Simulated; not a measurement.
Single-point calculation, with input and output: Rb2MnS2

System: Rb2MnS2 (I4/mmm, 5 atoms in the cell).
Method: DFT PBE, scalar-relativistic, plane waves, PAW, spin-polarised.

The structure was built on a prototype by a generator; it need not be a known phase. It belongs to a series of runs on one base structure; here: ThCr2Si2 type (I4/mmm, No. 139). Figures and captions count atoms from 1; the log counts them from 0 in places.

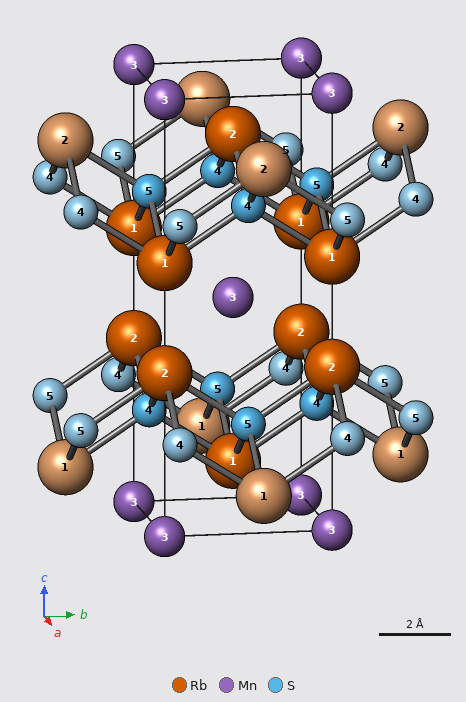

*The input geometry (ball-and-stick view of the cell 2 times as large as that of the calculation, set on its symmetry axes, seen slightly off an axis; neighbours outside the cell are drawn fainter; atoms are numbered from 1 in the order of the input). An atom can appear more than once, as a periodic image.*

Key numbers

```csv
quantity,value
outcome,converged
space group (tolerance 0.01 Å),I4/mmm (139)
electrons treated,45
free energy,−12234.3333 eV
Fermi energy,5.247 eV
gap on the k-point mesh,none (metallic)
net moment of the cell,5.71 μB
integrated absolute moment,5.73 μB
pressure,6.42 GPa
largest force (length of the vector),0.968 eV/Å
hardware,"1 thread of Arm Neoverse V2, 24 GiB of memory available, shared host"
wall time,21 s
peak memory,0.51 GiB
```

Notes

The cell is under a pressure of 6.4 GPa at this level, so it is not at its equilibrium volume.

Input
```yaml
crystal:
  lattice:
    - [-2.4043197588, 2.4043197588, 6.3083637235]
    - [2.4043197588, -2.4043197588, 6.3083637235]
    - [2.4043197588, 2.4043197588, -6.3083637235]
  atoms:
    - { symbol: Rb, position: [0.626, 0.626, 0.0] }
    - { symbol: Rb, position: [0.374, 0.374, 0.0] }
    - { symbol: Mn, position: [0.0, 0.0, 0.0], spin: 4.0 }
    - { symbol: S, position: [0.25, 0.75, 0.5] }
    - { symbol: S, position: [0.75, 0.25, 0.5] }
basis:
  ecutwfc: 420
kpoints:
  mp_grid: { grid: [6, 6, 6] }
hamiltonian:
  xc: pbe
scf:
  occupations: { method: gaussian, width: 0.1 }
  lower_state_search: "off"
output:
  forces: true
  stress: true
  eigenvalues: true
  populations: true
magnetization:
  spin_polarized: true
```

Launched with:
```bash
dft run input.yaml --threads 1 --pin off --max-ram 2560MiB --backend cpu --events-out ev --progress --plain --runs-dir out
```

Log
```
basis.fft_grid_basis auto: the FFT boxes are laid along the combinations [[1, 0, 1], [0, 1, 1], [0, 0, 1]] of the cell's own vectors, 4.809, 4.809 and 7.166 Å long. The dense box has 36×36×48 points. Along the cell's own vectors, as sized, it would have 48×48×48, 1.78 times as many. Of the 16 symmetry operations that the crystal satisfies within crystal.symmetry.tolerance (time reversal apart; of a slab, those that keep its plane) the dense box along the cell's own vectors carries 16, and the one as laid loses 12 of those. basis.fft_grid_basis: typed keeps the cell's own vectors: state it where this run's energies or levels are differenced outside the engine with another run's, or held beside a run that keeps those vectors.
Engine: dft, aarch64-unknown-linux-gnu
Pseudopotentials: kind: paw
Pseudopotential: Rb, paw, valence charge 9, recommended cutoff 420 eV (normal), Rb.paw
Pseudopotential: Mn, paw, valence charge 15, recommended cutoff 420 eV (normal), Mn.paw
Pseudopotential: S, paw, valence charge 6, recommended cutoff 420 eV (normal), S.paw
Functional definition: PBE
  parameter kappa = 0.804
  parameter beta = 0.06672455060314922
  exchange = pbe_x(kappa = kappa, mu = beta*pi^2/3)
  correlation = pbe_c(beta = beta)
Crystal: 5 atoms, lattice volume = 145.868 Å³
Basis set: ecut = 420 eV, 2809 PW (Γ), FFT grids on a1+a3, a2+a3, a3, exchange–correlation on 72×72×96 points (8 copies of the dense FFT grid, shifted against one another)
Bands: 30, of which v1, the nominal top of the filled ones, is band 23 counted from 1 (22 counted from 0)
Symmetry: 16 space group operations
Space group: I4/mmm (ITA 139), of the structure as read, at distance tolerance 5.3e-5 Å
Magnetic group: BNS 139.531 (UNI 1191), of the structure as read, at distance tolerance 5.3e-5 Å
k-points: 30 of 216
Non-local potential: Rb, projectors of the file, l = 0: 3, l = 1: 2, l = 2: 2
Non-local potential: Mn, projectors of the file, l = 0: 3, l = 1: 2, l = 2: 3, l = 3: 1
Non-local potential: S, projectors of the file, l = 0: 2, l = 1: 2, l = 2: 2
PAW form: soft (Blöchl's): semilocal exchange-correlation on the pseudo side does not see the compensation charge
PAW one-centre angular grid: Rb, 110 points (default); XC on 64 Gauss nodes
PAW one-centre angular grid: Mn, 590 points (default); XC on 64 Gauss nodes
PAW one-centre angular grid: S, 110 points (default); XC on 64 Gauss nodes
Initial density: superposition of atomic densities (chi_scale 0.1, normalization cell, long waves kept (reshape's long-wave potential 0.04 eV rms))
Starting moments: Σ|m| = 4 μB on 1 of 5 sites
Initial wavefunctions: pseudopotential atomic-orbital guess
Functional: x = pbe(κ = 0.804, μ = 0.2195149727645171), c = pbe(β = 0.06672455060314922)
SCF iter   1: F=—  HF=-12235.340739 eV  |F-HF|=—  |Δ(HF+E_count)|=         —  Δρ=6.32e-2 (↑4.07e-2 ↓6.32e-2)  dr2=2.25e1  dr2_m=2.83e-1  M=3.774 μB ∫|m|=3.804 μB  β_m=0.30  ethr=3.10e-3  ⟨swp⟩=7.5  Hψ=8508  notcnv=0
preconditioner: auto → Kerker (q_TF=auto, 2.243 Å⁻¹)  [metal: Δε(μ)=0.006 eV  Ē_g=8.476 eV  σ=0.100 eV  W_gap=0.04  n_scr=32 (ndim 8)  ℏωp=17.7 eV  f_vac=0.000  D(μ)=13.00/eV (n_scr^D=164)]
spin=Collinear: Kerker preconditioning applied to the charge; magnetization (m = ρ↑ − ρ↓) channel mixes plain (no charge-response kernel on spin).
SCF iter   2: F=—  HF=-12235.434895 eV  |F-HF|=—  |Δ(HF+E_count)|=   9.42e-2  Δρ=4.69e-2 (↑1.36e-2 ↓4.69e-2)  dr2=7.15e0  dr2_m=6.33e-1  M=5.461 μB ∫|m|=5.462 μB  β_m=0.30  ethr=3.10e-3  ⟨swp⟩=3.0  Hψ=4301  notcnv=0  defer=59
Mixer restart at iter 2: flushing history
spin-set hold released at iteration 2 (the charge has settled, or the pull on large starting moments outlasts its swing): the magnetisation degrees of freedom join the quasi-Newton model from the next iteration; the mixer history was flushed
SCF iter   3: F=—  HF=-12234.564182 eV  |F-HF|=—  |Δ(HF+E_count)|=   8.71e-1  Δρ=2.88e-2 (↑1.76e-2 ↓2.88e-2)  dr2=1.25e0  dr2_m=6.52e-1  M=5.458 μB ∫|m|=5.459 μB  β_m=0.42  ethr=3.10e-3  ⟨swp⟩=3.1  Hψ=4153  notcnv=0  defer=76
SCF iter   4: F=—  HF=-12234.448066 eV  |F-HF|=—  |Δ(HF+E_count)|=   1.16e-1  Δρ=1.19e-2 (↑9.77e-3 ↓1.19e-2)  dr2=4.57e-1  dr2_m=1.30e-1  M=5.469 μB ∫|m|=5.473 μB  β_m=0.56  ethr=2.77e-3  ⟨swp⟩=2.5  Hψ=2521  notcnv=0  defer=84
SCF iter   5: F=—  HF=-12234.346442 eV  |F-HF|=—  |Δ(HF+E_count)|=   1.02e-1  Δρ=2.77e-3 (↑2.77e-3 ↓2.48e-3)  dr2=9.43e-2  dr2_m=2.87e-3  M=5.503 μB ∫|m|=5.516 μB  β_m=0.78  ethr=1.02e-3  ⟨swp⟩=3.6  Hψ=3202  notcnv=0  defer=84
SCF iter   6: F=—  HF=-12234.333912 eV  |F-HF|=—  |Δ(HF+E_count)|=   1.25e-2  Δρ=4.27e-3 (↑1.05e-3 ↓4.27e-3)  dr2=3.32e-2  dr2_m=6.48e-3  M=5.461 μB ∫|m|=5.484 μB  β_m=0.89  ethr=2.10e-4  ⟨swp⟩=2.4  Hψ=2677  notcnv=0  defer=89
SCF iter   7: F=—  HF=-12234.333615 eV  |F-HF|=—  |Δ(HF+E_count)|=   2.98e-4  Δρ=3.55e-3 (↑1.19e-3 ↓3.55e-3)  dr2=2.67e-2  dr2_m=5.77e-3  M=5.591 μB ∫|m|=5.607 μB  β_m=0.81  ethr=7.38e-5  ⟨swp⟩=2.3  Hψ=3205  notcnv=0  defer=86
SCF iter   8: F=—  HF=-12234.332965 eV  |F-HF|=—  |Δ(HF+E_count)|=   6.50e-4  Δρ=1.14e-3 (↑5.76e-4 ↓1.14e-3)  dr2=4.48e-3  dr2_m=5.14e-4  M=5.585 μB ∫|m|=5.605 μB  β_m=0.90  ethr=5.92e-5  ⟨swp⟩=1.0  Hψ=1999  notcnv=0  defer=86
SCF iter   9: F=—  HF=-12234.333068 eV  |F-HF|=—  |Δ(HF+E_count)|=   1.03e-4  Δρ=3.36e-4 (↑1.82e-4 ↓3.36e-4)  dr2=1.30e-4  dr2_m=7.28e-5  M=5.599 μB ∫|m|=5.620 μB  β_m=0.95  ethr=9.95e-6  ⟨swp⟩=1.9  Hψ=2065  notcnv=0  defer=86
SCF iter  10: F=—  HF=-12234.333173 eV  |F-HF|=—  |Δ(HF+E_count)|=   1.06e-4  Δρ=1.60e-4 (↑1.60e-4 ↓1.12e-4)  dr2=2.69e-5  dr2_m=2.39e-5  M=5.626 μB ∫|m|=5.647 μB  β_m=0.98  ethr=2.89e-7  ⟨swp⟩=2.0  Hψ=2515  notcnv=0  defer=86
SCF iter  11: F=—  HF=-12234.333264 eV  |F-HF|=—  |Δ(HF+E_count)|=   9.09e-5  Δρ=2.37e-4 (↑1.69e-4 ↓2.37e-4)  dr2=2.48e-4  dr2_m=2.91e-5  M=5.659 μB ∫|m|=5.679 μB  β_m=0.98  ethr=5.97e-8  ⟨swp⟩=2.1  Hψ=2912  notcnv=0  defer=86
SCF iter  12: F=—  HF=-12234.333318 eV  |F-HF|=—  |Δ(HF+E_count)|=   5.41e-5  Δρ=5.92e-5 (↑5.92e-5 ↓4.61e-5)  dr2=1.05e-5  dr2_m=1.37e-6  M=5.691 μB ∫|m|=5.712 μB  β_m=0.88  ethr=5.97e-8  ⟨swp⟩=2.5  Hψ=2890  notcnv=0  defer=86
SCF iter  13: F=—  HF=-12234.333322 eV  |F-HF|=—  |Δ(HF+E_count)|=   3.06e-6  Δρ=1.68e-5 (↑1.64e-5 ↓1.68e-5)  dr2=1.98e-6  dr2_m=2.27e-7  M=5.701 μB ∫|m|=5.722 μB  β_m=0.94  ethr=2.34e-8  ⟨swp⟩=2.0  Hψ=3041  notcnv=0  defer=83
SCF iter  14: F=—  HF=-12234.333324 eV  |F-HF|=—  |Δ(HF+E_count)|=   2.20e-6  Δρ=1.28e-5 (↑1.13e-5 ↓1.28e-5)  dr2=2.17e-6  dr2_m=6.56e-8  M=5.708 μB ∫|m|=5.729 μB  β_m=0.97  ethr=4.40e-9  ⟨swp⟩=2.0  Hψ=2734  notcnv=0  defer=83
SCF iter  15: F=—  HF=-12234.333324 eV  |F-HF|=—  |Δ(HF+E_count)|=   1.28e-7  Δρ=1.09e-5 (↑4.93e-6 ↓1.09e-5)  dr2=7.68e-7  dr2_m=2.68e-8  M=5.710 μB ∫|m|=5.731 μB  β_m=0.99  ethr=4.40e-9  ⟨swp⟩=2.2  Hψ=2485  notcnv=0  defer=83
SCF iter  16: F=-12234.333324 eV  HF=-12234.333324 eV  |F-HF|=1.68e-9  |Δ(HF+E_count)|=   4.06e-8  Δρ=8.53e-7 (↑7.90e-7 ↓8.53e-7)  dr2=4.98e-9  dr2_m=2.88e-10  M=5.710 μB ∫|m|=5.731 μB  ethr=2.22e-10  ⟨swp⟩=6.9  Hψ=7052  notcnv=0
SCF 1 converged in 16 iterations: F = -12234.333324 eV  dr2 = 4.98e-9
  greatest PAW one-centre occupation: 1.003 electrons in one spin orbital (limit 2), on the Mn atom at site 2 (counted from 0), in its partial waves of l = 1
```

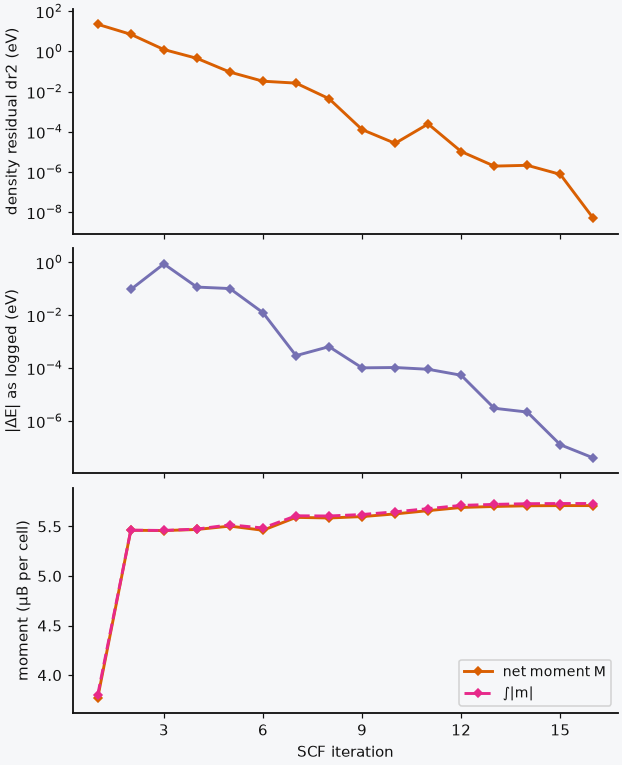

*Convergence of the self-consistent field: density residual dr2, size of the energy change and magnetic moment against the SCF iteration.*

The residual comes down, with one marked jump up, by a factor of about 9, at step 11. The net moment goes from 3.8 to 5.7 μB per cell.

```
SCF converged after 16 iterations
Magnetization: 5.7099 μB (25.3549 up, 19.6451 down)
Absolute magnetization: 5.7302 μB (∫|ρ↑−ρ↓|, with the PAW one-centre terms)
Spin contamination: 0.0241 ħ² per cell (⟨S²⟩ above its minimum at these occupations)
Per-site moments (μB) at R_I (Å): [(0.01250740197934371, 1.1832591825605898), (0.012507401979343871, 1.1832591825605898), (5.043788899712443, 1.5483140900144896), (0.21557891967400356, 1.1832591825605898), (0.21557891967400358, 1.1832591825605898)]
Free energy (F): -12234.333324 eV
Harris-Foulkes:  -12234.333324 eV  (|F-HF|=1.68e-9)
Internal energy: -12234.303092 eV  (E = F + TS)
E sigma→0 (E₀):  -12234.318208 eV
Entropy (-TS):   -0.030232 eV (-6.046 meV/atom)
Fermi energy:    5.246531 eV
--- Per-component energies (eV) ---
  E_band       = -523.140570
  E_kinetic    = 899.033446
  E_local      = -4043.646113  (includes V_loc(G=0)·N_el)
  E_nonlocal   = 659.993889
  E_hartree    = 1472.189410
  E_xc         = -565.437940
  E_vxc        = -589.299509  (∫ρ·V_xc dr)
  E_paw        = -7743.929828  (= ΣΔE_a)
  E_vpaw       = -393.600299  (= ΣTr[D̂ρ^β])
  E_aug_tail   = -0.000008  (compensation charges beyond the density's cutoff)
  E_ewald      = -2912.505949
  E_smearing   = -0.030232  (= −TS)
  E_closure    = 0.000000  (closes the sum)
  Σ components = -12234.333324   (vs F -12234.333324, Δ=0.00e0)
--- Forces (eV/Å), atoms counted from 1 ---
  atom   1  Rb     0.00000000    -0.00000000    -0.96841077
  atom   2  Rb     0.00000000     0.00000000     0.96841077
  atom   3  Mn     0.00000000     0.00000000     0.00000000
  atom   4  S      0.00000000     0.00000000     0.00000000
  atom   5  S      0.00000000     0.00000000     0.00000000
  max |Σ_I F_I| component: 4.34e-19 eV/Å
--- Stress (GPa, compression-positive) ---
        7.319086       0.000000      -0.000000
        0.000000       7.319086      -0.000000
        0.000000       0.000000       4.615919
  P = ⅓ Tr σ = 6.4180 GPa (64.180 kbar)
--- Band table (eV; the first three rows and the last of 60) ---
  k-point 0 ↑: bands = ["-77.4031", "-46.1967", "-46.1967", "-46.0474", "-20.7520", "-20.5683", "-7.2552", "-5.5088", "-4.9743", "-4.9743", "-4.9437", "-4.9437", "-4.6360", "-4.4289", "1.4579", "1.4859", "1.6112", "1.6112", "1.6719", "2.8847", "3.0456", "3.3103", "3.3103", "3.8883", "5.2449", "5.2449", "8.9586", "8.9586", "9.3588", "10.9244"]
  k-point 1 ↑: bands = ["-77.4031", "-46.1967", "-46.1967", "-46.0474", "-20.7459", "-20.5683", "-7.1867", "-6.1016", "-5.2658", "-5.0163", "-4.9521", "-4.4577", "-4.3649", "-4.3109", "1.4882", "1.5038", "1.5627", "1.6121", "1.6855", "3.0061", "3.1756", "3.2889", "3.7198", "3.9213", "4.7894", "5.3559", "7.9979", "8.2163", "9.0598", "10.8531"]
  k-point 2 ↑: bands = ["-77.4031", "-46.1967", "-46.1967", "-46.0474", "-20.7338", "-20.5682", "-7.0298", "-6.6751", "-5.5530", "-5.0983", "-4.9472", "-4.5347", "-3.9720", "-3.8348", "1.4744", "1.5520", "1.5850", "1.6096", "1.6996", "2.6444", "2.9292", "4.0457", "4.1123", "4.4676", "4.7597", "5.4693", "6.8057", "7.2497", "8.5606", "10.9414"]
  k-point 29 ↓: bands = ["-72.5429", "-41.3884", "-41.3884", "-41.3281", "-20.7197", "-20.5819", "-6.8262", "-5.5751", "-5.2636", "-5.1068", "-5.1068", "-4.7767", "-4.7767", "-3.5966", "2.3325", "3.4052", "3.4052", "4.0800", "5.3239", "5.3619", "5.4689", "5.4689", "5.7446", "6.1050", "6.1050", "6.5677", "8.5904", "9.5947", "9.5947", "10.1891"]
--- Löwdin populations: 5 sites ---
  site symbol       q [e]    m [muB]
     0     Rb      8.3509     0.0059
     1     Rb      8.3509     0.0059
     2     Mn     14.5104     5.1897
     3      S      6.7154     0.2551
     4      S      6.7154     0.2551
  spilling = 0.007933 (of n_electrons = 45.000000)
```

File populations.tsv
```
# site	symbol	l	j	q_up	q_dn
# orbitals = lowdin
# n_electrons = 45.000000
# spilling = 0.007933
0	Rb	0_4S	-	0.979852	0.979719
0	Rb	0_5S	-	0.220056	0.221766
0	Rb	1_4P	-	2.978502	2.971038
1	Rb	0_4S	-	0.979852	0.979719
1	Rb	0_5S	-	0.220056	0.221766
1	Rb	1_4P	-	2.978502	2.971038
2	Mn	0_3S	-	0.999530	0.999571
2	Mn	0_4S	-	0.854514	0.383093
2	Mn	1_3P	-	2.998972	2.998490
2	Mn	2_3D	-	4.996995	0.279193
3	S	0_3S	-	0.943188	0.941365
3	S	1_3P	-	2.542038	2.288806
4	S	0_3S	-	0.943188	0.941365
4	S	1_3P	-	2.542038	2.288806
```

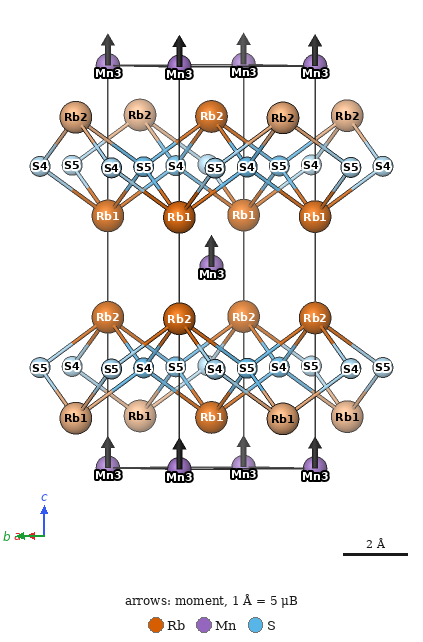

*Magnetic moments of the sites as black arrows (ball-and-stick view of the cell 2 times as large as that of the calculation, set on its symmetry axes, seen at an oblique angle; neighbours outside the cell are drawn fainter; atoms are numbered from 1 in the order of the input); small moments hardly show. The run is collinear, so the axis drawn is arbitrary.*

Site moments: Mn3 (5.04 μB); S4, S5 (0.22 μB). They are counted near the atoms and needn't add up to the moment of the cell.

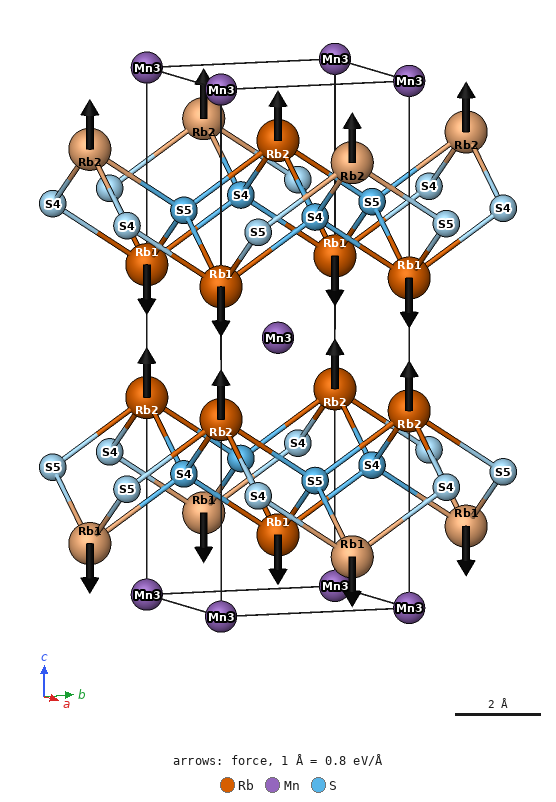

*Forces on the atoms as black arrows (ball-and-stick view of the cell 2 times as large as that of the calculation, set on its symmetry axes, seen slightly off an axis; neighbours outside the cell are drawn fainter; atoms are numbered from 1 in the order of the input).*

The largest act on Rb1, Rb2 (0.97 eV/Å). The geometry is not a stationary point of this energy.
